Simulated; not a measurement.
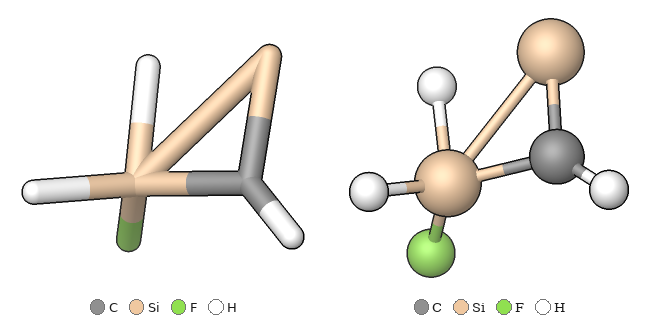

The picture comes from a calculation with the program.

The same structure drawn twice, from different directions.

> Which formula does it have?

CH3FSi2, 7 atoms: 1 carbon, 3 hydrogen, 1 fluorine and 2 silicon.

> How many sets of symmetry-equivalent atoms are there?

7: 1 C, 1 Si, 1 Si, 1 F, 1 H, 1 H, 1 H.

> Count the bonded pairs by element.

2 C–Si, 2 Si–H, 1 Si–Si, 1 C–H, 1 F–Si. Sticks follow a distance rule.

The PBE0-D4/def2-TZVP run behind this (7 atoms in its input) took 16 s (wall time) on 2 threads of Intel Xeon Platinum 8488C. The host was shared with other jobs. The program was a development build.
